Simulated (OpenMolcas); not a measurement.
# Multiconfigurational calculation for Ce³⁺ complex

Ce³⁺ with 4 ligands (O; tetrahedron, 2.26 Å), neutralised by 4 outer point charges of +1.2 e, whose field is part of the energies. Computed at this level: state-averaged CASSCF, active space 1 electron in the shell 4f, basis ANO-RCC-VDZP on the metal and ANO-RCC-VDZP on the ligands, DKH2 scalar Hamiltonian, spin-orbit coupling by RASSI with atomic mean-field integrals (OpenMolcas).

## The input
```
&GATEWAY
Coord
5

Ce 0.0 0.0 0.0
O 1.304812 1.304812 1.304812
O 1.304812 -1.304812 -1.304812
O -1.304812 1.304812 -1.304812
O -1.304812 -1.304812 1.304812
Basis=Ce.ANO-RCC-VDZP,O.ANO-RCC-VDZP
Group=NoSym
NoMove
AngMom=0.0 0.0 0.0
AMFI
RICD
XField
4 Angstrom 0
2.805923 2.805923 2.805923 1.250000
2.805923 -2.805923 -2.805923 1.250000
-2.805923 2.805923 -2.805923 1.250000
-2.805923 -2.805923 2.805923 1.250000
&SEWARD
&RASSCF
FileOrb=start.orb
Symmetry=1
Spin=2
nActEl=1 0 0
Inactive=47
Ras2=7
CIRoot=7 7 1
SDav=7
CIMx=300
Iter=150 100
PrWF=0.3
OrbListing=Nothing
MaxOrb=0
LevShft=1.0
>>> COPY $Project.JobIph JOB001
&RASSI
NrOfJobIphs=1 7
1 2 3 4 5 6 7
IphNames
JOB001
EJob
SpinOrbit
DIPRint=1.0
SOCoupling=1000.0
Subsets=2
Property=9
'ANGMOM' 1 'ANGMOM' 2 'ANGMOM' 3 'MLTPL  1' 1 'MLTPL  1' 2 'MLTPL  1' 3
'AMFI' 1 'AMFI' 2 'AMFI' 3
SOProperty=3
'ANGMOM' 1 'ANGMOM' 2 'ANGMOM' 3
```

The file start.orb holds starting orbitals from an earlier step. A driver script formed the levels outside the program, from RASSI's spin-orbit matrix and the active-space energies, averaged over the components of each term or state.

Hardware: 1 thread of Arm Neoverse V2, 24 GiB of memory available, shared host.

Run as:
```bash
OMP_NUM_THREADS=1 MOLCAS_MEM=2457 MOLCAS_PROJECT=a pymolcas a.inp > a.log  # once for each step of the input, in one work folder
```

## The program's output (extracts)
```
--- SEWARD ---
Basis set label: CE.ANO-RCC...7S6P4D2F1G.

      Electronic valence basis set:
      ------------------
      Associated Effective Charge  58.000000 au
      Associated Actual Charge     58.000000 au
      Nuclear Model: Point charge

      Shell  nPrim  nBasis  Cartesian Spherical Contaminant
         s      25       7        X
         p      22       6        X
         d      15       4                 X
         f      11       2                 X
         g       4       1                 X
                  Relativistic Douglas-Kroll-Hess integrals:
                    - DKH order of Hamiltonian: 2
                    - DKH order of Properties : 0
                  Atomic mean-field integrals
--- RASSCF ---
Wave function specifications:
      -----------------------------

      Number of closed shell electrons          94
      Number of electrons in active shells       1
      Max number of holes in RAS1 space          0
      Max nr of electrons in RAS3 space          0
      Number of inactive orbitals               47
      Number of active orbitals                  7
      Number of secondary orbitals              70
      Spin quantum number                      0.5
      State symmetry                             1
Orbital specifications:
      -----------------------

      Symmetry species                           1
                                                 a
      Frozen orbitals                            0
      Inactive orbitals                         47
      Active orbitals                            7
      RAS1 orbitals                              0
      RAS2 orbitals                              7
      RAS3 orbitals                              0
      Secondary orbitals                        70
      Deleted orbitals                           0
      Number of basis functions                124
      Number of CSFs                             7
      Number of root(s) required                 7
      Iter CI   SX   CI       RASSCF       Energy    max ROT     max BLB   max BLB  Level Ln srch  Step   QN
          iter iter root      energy       change     param      element    value   shift minimum  type update
 Nr of preliminary CI iterations:   1
      Total energies have been shifted. Add                -9000.00 au
        1   1    9    0  -152.47364682    0.00E+00  -8.86E-02   40 108 1 -5.77E-01*  1.08   0.00    SX    NO
        2   1   10    0  -154.15094000   -1.68E+00* -4.32E-02   32  92 1 -2.19E-01*  1.12   0.00    SX    NO
        3   1   10    0  -154.49428129   -3.43E-01*  1.25E-02   44 116 1  8.00E-02*  1.15   0.00    SX    NO
        4   1   10    0  -154.55335775   -5.91E-02*  9.36E-03   29  89 1  5.28E-02*  1.17   0.00    SX    NO
        5   1   10    0  -154.57704242   -2.37E-02*  1.18E-02   29  89 1  2.73E-02*  1.18   2.50    LS   YES
        6   1    9    0  -154.59411635   -1.71E-02*  6.92E-03   37  79 1 -1.36E-02*  1.19   1.64    LS   YES
        7   1    9    0  -154.59722845   -3.11E-03* -5.51E-03   44 116 1 -2.28E-02*  1.19   1.10    QN   YES
        8   1    9    0  -154.60132404   -4.10E-03* -7.56E-03   44 116 1 -1.80E-02*  1.19   2.50    LS   YES
        9   1    9    0  -154.60417605   -2.85E-03*  4.22E-03   29  89 1 -1.15E-02*  1.18   1.40    QN   YES
       10   1    9    0  -154.60568705   -1.51E-03*  3.02E-03   25  86 1 -5.31E-03*  1.18   1.74    LS   YES
        ...
       24   1    6    0  -154.60705178    1.30E-08*  2.25E-05   28  89 1  1.31E-04*  1.17   0.35    QN   YES
       25   1    6    0  -154.60705181   -3.21E-08*  5.73E-05   28  89 1  5.74E-05   1.17   1.78    QN   YES
       26   1    5    0  -154.60705182   -1.63E-08*  3.81E-05   32  76 1  1.01E-05   1.17   1.28    QN   YES
       27   1    5    0  -154.60705183   -3.56E-09   3.42E-05   28  89 1 -1.27E-05   1.17   2.50    QN   YES
      Convergence after 27 iterations
       28   1    5    0  -154.60705183   -1.79E-09   3.42E-05   28  89 1 -5.79E-06   1.17   2.50    QN   YES
      Natural orbitals and occupation numbers for root  1
      sym 1:  -0.000000  -0.000000  -0.000000   0.000000   0.000000   0.000000   1.000000
      Natural orbitals and occupation numbers for root  2
      sym 1:  -0.000000   0.000000   1.000000   0.000000  -0.000000   0.000000   0.000000
      Natural orbitals and occupation numbers for root  3
      sym 1:  -0.000000  -0.000000   1.000000   0.000000   0.000000  -0.000000   0.000000
::    RASSCF root number  1 Total energy:  -9154.60919688
::    RASSCF root number  2 Total energy:  -9154.60919688
::    RASSCF root number  3 Total energy:  -9154.60919688
::    RASSCF root number  4 Total energy:  -9154.60587164
::    RASSCF root number  5 Total energy:  -9154.60587164
::    RASSCF root number  6 Total energy:  -9154.60587164
::    RASSCF root number  7 Total energy:  -9154.60415726
--- RASSI ---
SPIN-FREE ENERGIES:
  (Shifted by EMIN (a.u.) =      -9154.6091968761)

 SF State       Relative EMIN(au)   Rel lowest level(eV)    D:o, cm**(-1)

     1             0.0000000000        0.0000000000              0.0000
     2             0.0000000000        0.0000000000              0.0000
     3             0.0000000000        0.0000000000              0.0000
     4             0.0033252348        0.0904842496            729.8047
     5             0.0033252348        0.0904842496            729.8047
     6             0.0033252348        0.0904842496            729.8047
     7             0.0050396190        0.1371350182           1106.0685
     Dipole printing threshold changed to   1.00000000E+00

++ Dipole transition strengths (spin-free states):
   -----------------------------------------------
     for osc. strength at least  1.00000000E+00

  ( Max oscillator strength is only    2.4341092100215221E-006 )
--
Eigenvalues of complex Hamiltonian:
   -----------------------------------
  (Shifted by EMIN (a.u.) =      -9154.6091968761)

 SO State       Relative EMIN(au)   Rel lowest level(eV)    D:o, cm**(-1)

     1            -0.0051160816        0.0000000001              0.0000
     2            -0.0051160816        0.0000000000              0.0000
     3            -0.0051160816        0.0000000000              0.0000
     4            -0.0051160816        0.0000000001              0.0000
     5            -0.0021063631        0.0818986104            660.5568
     6            -0.0021063631        0.0818986104            660.5568
     7             0.0045598756        0.2632962084           2123.6271
     8             0.0045598756        0.2632962084           2123.6271
     9             0.0069309881        0.3278174655           2644.0262
    10             0.0069309881        0.3278174656           2644.0262
    11             0.0069309881        0.3278174655           2644.0262
    12             0.0069309881        0.3278174656           2644.0262
    13             0.0089319979        0.3822677154           3083.1971
    14             0.0089319979        0.3822677154           3083.1971
Weights of the five most important spin-orbit-free states for each spin-orbit state.

 SO State  Total energy (au)           Spin-free states, spin, and weights
 -------------------------------------------------------------------------------------------------------
    1        -0.005116       3 0.5  0.4763    2 0.5  0.2124    5 0.5  0.1299    6 0.5  0.1000    1 0.5  0.0759
    2        -0.005116       1 0.5  0.4159    2 0.5  0.2699    4 0.5  0.1497    3 0.5  0.0788    6 0.5  0.0527
    3        -0.005116       1 0.5  0.3816    2 0.5  0.3582    4 0.5  0.1541    6 0.5  0.0409    5 0.5  0.0404
    4        -0.005116       3 0.5  0.4395    2 0.5  0.1789    1 0.5  0.1461    6 0.5  0.1203    5 0.5  0.1106
    5        -0.002106       7 0.5  0.3526    4 0.5  0.2158    5 0.5  0.2158    6 0.5  0.2158    1 0.5  0.0000
    6        -0.002106       7 0.5  0.3526    4 0.5  0.2158    5 0.5  0.2158    6 0.5  0.2158    1 0.5  0.0000
    7         0.004560       1 0.5  0.3333    2 0.5  0.3333    3 0.5  0.3333    7 0.5  0.0000    6 0.5  0.0000
    8         0.004560       1 0.5  0.3333    2 0.5  0.3333    3 0.5  0.3333    7 0.5  0.0000    6 0.5  0.0000
    9         0.006931       5 0.5  0.4292    6 0.5  0.2969    3 0.5  0.1443    2 0.5  0.0732    4 0.5  0.0385
   10         0.006931       4 0.5  0.4712    6 0.5  0.2128    1 0.5  0.1390    2 0.5  0.0837    5 0.5  0.0805
   11         0.006931       5 0.5  0.4304    6 0.5  0.2971    3 0.5  0.1444    2 0.5  0.0733    4 0.5  0.0370
   12         0.006931       4 0.5  0.4727    6 0.5  0.2126    1 0.5  0.1392    2 0.5  0.0837    5 0.5  0.0793
```

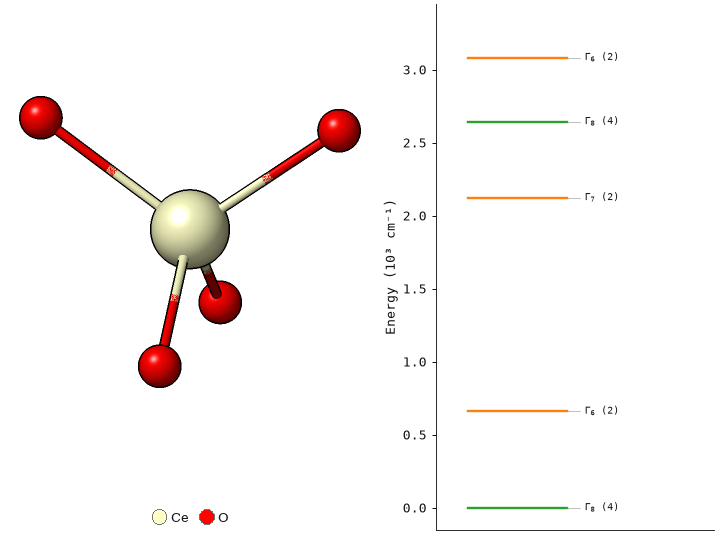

Ce³⁺ (4f) with 4 ligands, O²⁻, at 2.26 Å (arrangement: tetrahedron, Td), neutralised by outer point charges of +1.2 e, and its levels. Labels give the representation in O, Td, D4 or D3 as the site allows (double group for half-integer spin) where it could be assigned and, in brackets, the degeneracy; spin-free states, where drawn, share the zero of the spin-orbit levels. The ground level is Γ₈, 4-fold degenerate, 100 % from states of spin multiplicity 2, effective J = 2.54, with |mJ| = 1/2 the largest share (49 %). The next level lies at 661 cm⁻¹ (Γ₆). The lowest J multiplet spreads over 661 cm⁻¹. The active orbitals hold 98 to 99 % metal character (Löwdin), and the Mulliken charge of the metal is +1.75.

## Key numbers

- outcome: converged
- energy of the lowest spin-free term: −9154.60920 hartree
- energy of the lowest spin-orbit level: −9154.61431 hartree
- largest spread among components of a term: 0.0 cm⁻¹
- wall time: 27 s
- peak memory: 0.6 GiB

## Remarks

Caveats: bare point charges leave oxide and sulfide ligands too diffuse, field too small; distances are set from ionic radii, not optimised.
